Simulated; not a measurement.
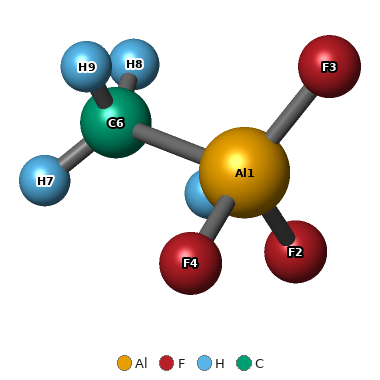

The system is the reacting system CH4AlF3 (fragments AlF₃ + CH₄ where the first distance is long, CH₃AlF₂ + FH where the second is long); the picture shows the reference structure. 
- First axis: distance F2–H5 (bond that forms). Second axis: distance Al1–F2 (bond that breaks).
- Relaxed at each point: all other coordinates.
- The scan uses a 9 × 9 grid.
- Points are written as (first, second).
- All energies are given in kcal/mol relative to a guessed transition structure relaxed with its forming and breaking bonds held.
- Energies and slopes of some neighbouring points disagree (a jump in structure or state, or too coarse a mesh). The reference is spin-restricted, so regions where a bond is pulled apart into radicals lie too high.
- Level of theory: RKS B3LYP-D4/def2-SVP.

Its coordinates:

```yaml
atoms:
  - { symbol: Al, position_ang: [-0.8474, -0.1755, -0.8800] }
  - { symbol: F, position_ang: [1.1605, -0.3782, -1.4902] }
  - { symbol: F, position_ang: [-1.6394, -1.6204, -0.8095] }
  - { symbol: F, position_ang: [-1.5575, 1.2002, -1.4483] }
  - { symbol: H, position_ang: [0.9678, -0.1011, -0.3263] }
  - { symbol: C, position_ang: [0.4779, 0.2111, 0.9450] }
  - { symbol: H, position_ang: [0.8992, 1.2138, 1.1019] }
  - { symbol: H, position_ang: [1.0592, -0.5567, 1.4760] }
  - { symbol: H, position_ang: [-0.5203, 0.2070, 1.4312] }
```

Range: distance F2–H5 (bond that forms) from 0.819 to 2.619 Å; distance Al1–F2 (bond that breaks) from 1.629 to 3.129 Å.

### What will the energy surface look like?

The lowest grid point is at (2.342 Å, 1.629 Å), −49 kcal/mol from a guessed transition structure relaxed with its forming and breaking bonds held. It lies on the edge of the grid, but the force there points inwards, so the minimum lies inside the range. Some other grid points that lie below all their computed neighbours, which need not make them true minima: (0.953 Å, 2.069 Å) (34 kcal/mol higher). The highest grid point, (2.619 Å, 3.129 Å), lies 123 kcal/mol above the lowest.

```tsv
second ↓, first →	0.819	0.953	1.137	1.347	1.576	1.819	2.075	2.342	2.619
3.129	5	−4	13	39	56	65	69	72	74
2.898	4	−6	11	34	47	53	56	58	60
2.676	2	−9	9	27	35	38	40	42	44
2.463	0	−11	4	17	21	21	22	23	25
2.260	−3	−14	−1	5	4	2	2	3	5
2.069	−3	−14	−7	−8	−13	−17	−18	−17	−16
1.894	−2	−13	−11	−19	−28	−33	−35	−35	−34
1.740	6	−7	−11	−26	−37	−44	−46	−47	−46
1.629	18	6	−5	−24	−38	−45	−48	−49	−48
```

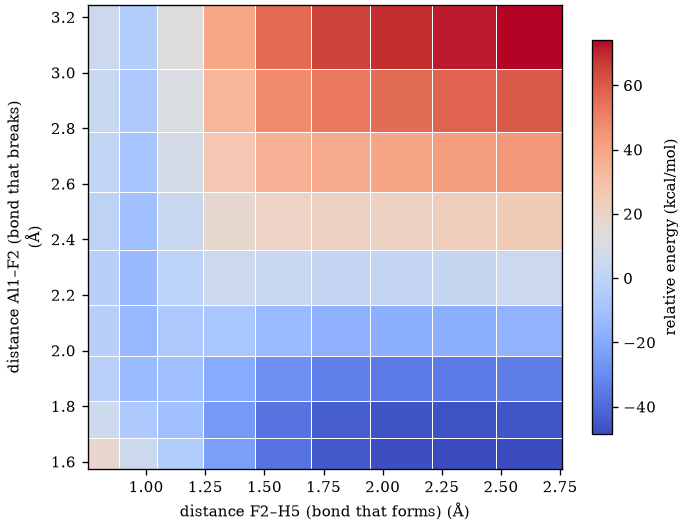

The picture shows one coloured cell a grid point.

Each point was launched as `dft run input.yaml --threads 1 --pin off --max-ram 2560MiB --backend cpu --events-out ev --progress --plain --runs-dir out`. Time for the 81 points that were run: 35 min on 1 thread of Arm Neoverse V1 (shared host).
